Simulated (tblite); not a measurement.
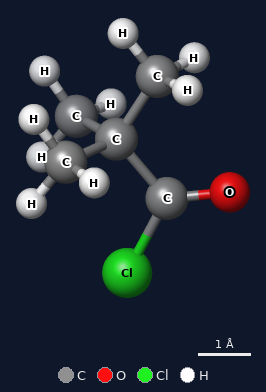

Starting structure of C5H9ClO. The picture is a ball-and-stick view, seen from a free direction.

Method: GFN2-xTB geometry optimisation, gas phase (tblite 0.8.0).

```xyz
16

C     0.1899    1.3753   -0.6341
C    -0.0845    0.0249    0.0375
C    -0.2597   -1.0429   -1.0445
C     1.1354   -0.3156    0.9115
C    -1.3526    0.1252    0.9240
O    -2.0028    1.1686    0.9961
Cl   -1.7740   -1.3443    1.7516
H     0.3303    2.1779    0.1123
H     1.0837    1.3407   -1.2603
H    -0.6648    1.6702   -1.2667
H     0.5744   -1.0464   -1.7459
H    -1.1842   -0.8520   -1.6242
H    -0.3566   -2.0475   -0.6214
H     1.2372    0.3805    1.7515
H     1.0590   -1.3197    1.3506
H     2.0615   -0.2857    0.3505
```

What does the optimiser find from here?

After 33 geometry steps the energy has fallen by 0.210 eV. The largest moves after the best rigid fit, 0.095 Å, are those of O6 and H15. Largest moves by element: O 0.095 Å, H 0.094 Å, Cl 0.083 Å, C 0.071 Å. Among the contacts that change: C5–O6 1.232 → 1.184 Å, C2–C5 1.550 → 1.508 Å, C5–Cl7 1.738 → 1.776 Å, C3–H12 1.108 → 1.088 Å. Among the angles between lasting bonds that change: C2–C5–O6 121.3° → 128.3°, O6–C5–Cl7 124.1° → 118.6°, C2–C4–H16 112.2° → 109.4°. The run took 0.17 s on 1 thread of Arm Neoverse V2, with other jobs on the host.

Step by step:

| step | E − E(0), eV |
| --- | --- |
| 0 | 0.0000 |
| 1 | -0.0716 |
| 2 | -0.1661 |
| 3 | -0.1824 |
| 4 | -0.1932 |
| 5 | -0.1951 |
| 6 | -0.1987 |
| 7 | -0.2001 |
| 8 | -0.2019 |
| 9 | -0.2030 |
| 10 | -0.2038 |
| 11 | -0.2042 |
| 12 | -0.2047 |
| 14 | -0.2063 |
| 15 | -0.2068 |
| 16 | -0.2070 |
| 17 | -0.2071 |
| 18 | -0.2072 |
| 20 | -0.2074 |
| 21 | -0.2075 |
| 22 | -0.2076 |
| 23 | -0.2078 |
| 25 | -0.2083 |
| 26 | -0.2087 |
| 27 | -0.2090 |
| 28 | -0.2093 |
| 29 | -0.2095 |
| 31 | -0.2097 |
| 32 | -0.2097 |
| 33 | -0.2097 |

The structure at the end:

```xyz
16

C     0.1768    1.3985   -0.6380
C    -0.0603    0.0407    0.0276
C    -0.2717   -1.0379   -1.0409
C     1.1295   -0.3225    0.9235
C    -1.3025    0.1441    0.8769
O    -2.0056    1.0830    1.0365
Cl   -1.7028   -1.3690    1.7171
H     0.3105    2.1740    0.1115
H     1.0678    1.3527   -1.2584
H    -0.6705    1.6722   -1.2613
H     0.6060   -1.0900   -1.6799
H    -1.1345   -0.7986   -1.6585
H    -0.4279   -2.0109   -0.5843
H     1.2624    0.4258    1.7017
H     0.9798   -1.2912    1.3918
H     2.0351   -0.3616    0.3232
```

After the run, drawn alike:

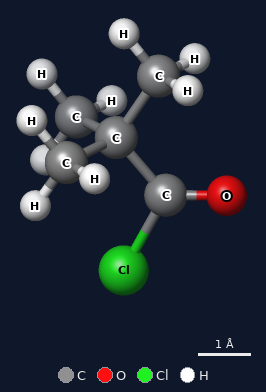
